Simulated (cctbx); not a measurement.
# What bonding does to the structure factors of SnAs

SnAs in the cubic space group Fm3̄m, a = 5.795 Å. Static structure factors of the conventional cell, from a PBE density from GPAW (a 450 eV cutoff and 7 × 7 × 7 k-points), are set against those of free spherical atoms at the same places. The geometry is the one relaxed with PBE. The right panel gives the relative changes of the structure factors for X-rays and for electrons, without the weakest reflections.

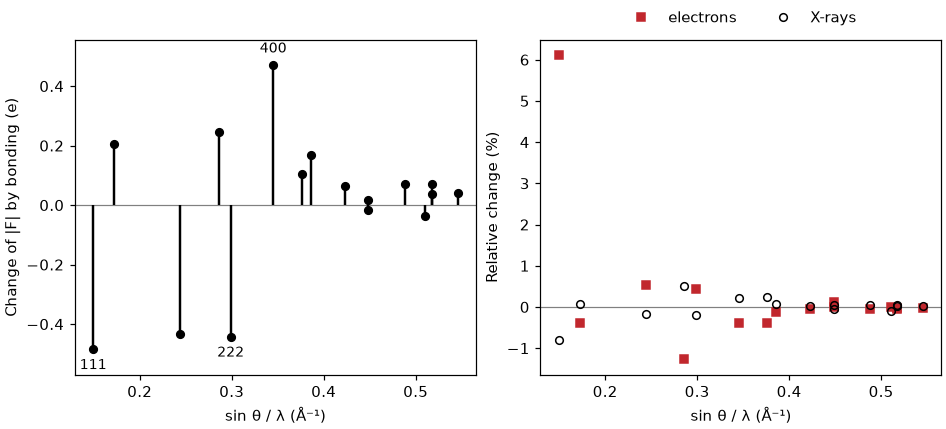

Among the reflections shown the largest change is on 111: |F| goes from 60.06 to 59.58 e, a change of −0.8 %. Electrons feel the nuclei and the electrons together, and at low angles the two nearly cancel, so the same change of density weighs more: for electrons the structure factor of 111 changes by 6.1 %, for X-rays by −0.8 %.

Values given without a source come from calculations.

Measured cost of this study's runs, whether or not they are used above (SnAs), on shared hosts:

| program | run | level | atoms | k-mesh | cutoff | hardware | wall time |
| --- | --- | --- | --- | --- | --- | --- | --- |
| GPAW | SCF and density | PBE | 2 | 7×7×7 | 450 eV | 4 MPI ranks of Arm Neoverse V2 | 4.6 s |
| cctbx | structure factors | – | – | – | – | 1 thread of Arm Neoverse V2 | 0.26 s |

Each time is that of one step. Some steps read the files of earlier runs, which need not all be listed here.
